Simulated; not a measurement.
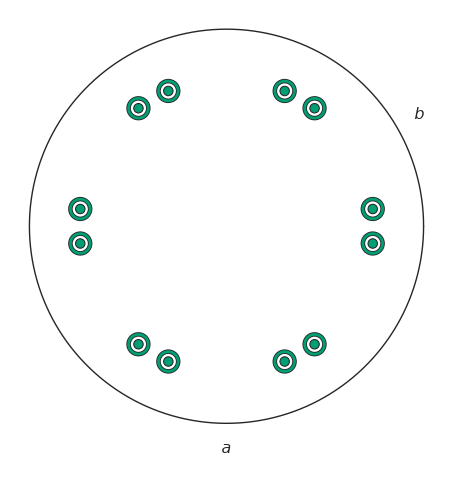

Stereographic projection: filled dots lie in the upper hemisphere, open rings in the lower. The c axis points at the viewer. The poles are all faces of one general form. Computed from the symmetry operations of a computed or model structure of composition CmSb, which need not be its known form.

> Which point group is this?

6/mmm (D6h), order 24, hexagonal system: one sixfold axis, six twofold axes, seven mirror planes, an inversion centre.

> Can such a crystal be piezoelectric, pyroelectric or chiral?

It is centrosymmetric, so neither piezoelectric nor pyroelectric; it is not chiral.

Cost: the PBEsol fixed-volume relaxation behind this (4 atoms in its input) took 36 s of wall time on 4 threads (processor not recorded). The program was a development build.
